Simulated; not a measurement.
The calculation's input:

```
crystal:
  periodic: [false, false, false]
  atoms:
    - {symbol: Br, position_ang: [-1.518669, 1.428508, -0.957057]}
    - {symbol: C, position_ang: [0.106707, 0.451513, -0.621846]}
    - {symbol: B, position_ang: [0.407210, 0.377004, 0.869726]}
    - {symbol: C, position_ang: [-0.039899, -0.874388, 0.123582]}
    - {symbol: H, position_ang: [0.793703, 0.526234, -1.453426]}
    - {symbol: H, position_ang: [0.650616, 0.960218, 1.868452]}
    - {symbol: H, position_ang: [0.711474, -1.607680, -0.164686]}
    - {symbol: H, position_ang: [-1.019142, -1.318510, 0.279456]}
basis:
  gaussian: {orbitals: def2-TZVPP}
hamiltonian: {xc: pbe0, dispersion: d4}
output: {orbitals: {seedname: orbitals}}
```

Run with:

```sh
dft run in.yaml --threads 2 --pin off --events-out ev --progress --plain --max-ram 4352MiB
```

Geometry: PBE0-D4/def2-TZVP.

The calculation used RKS PBE0-D4/def2-TZVPP.

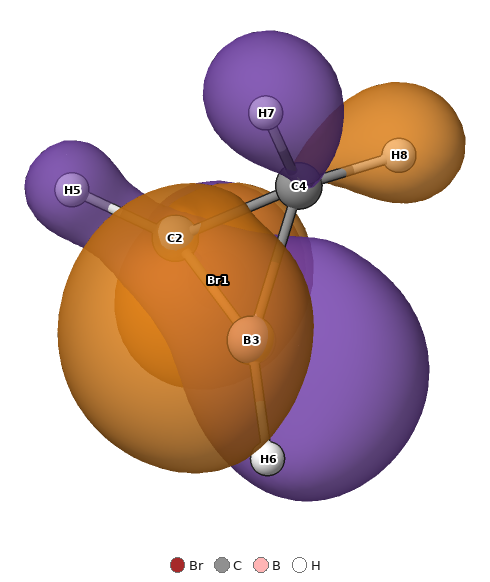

C2H4BBr (SMILES BrC1BC1). The LUMO at ±0.1 Å⁻³ᐟ² (orange and purple are the two phases), seen at an oblique angle.

### Describe this orbital and give its energy.

It lies mainly on B3 (about 50 %), Br1 (about 15 %), C2 (about 10 %), C4 (about 10 %) and H6 (about 5 %). Its energy is −1.94 eV.

Run time: the PBE0-D4/def2-TZVPP single point behind this (8 atoms in its input) took 3.2 s on 2 threads of Arm Neoverse V2. The host was shared, and the program was a development build.
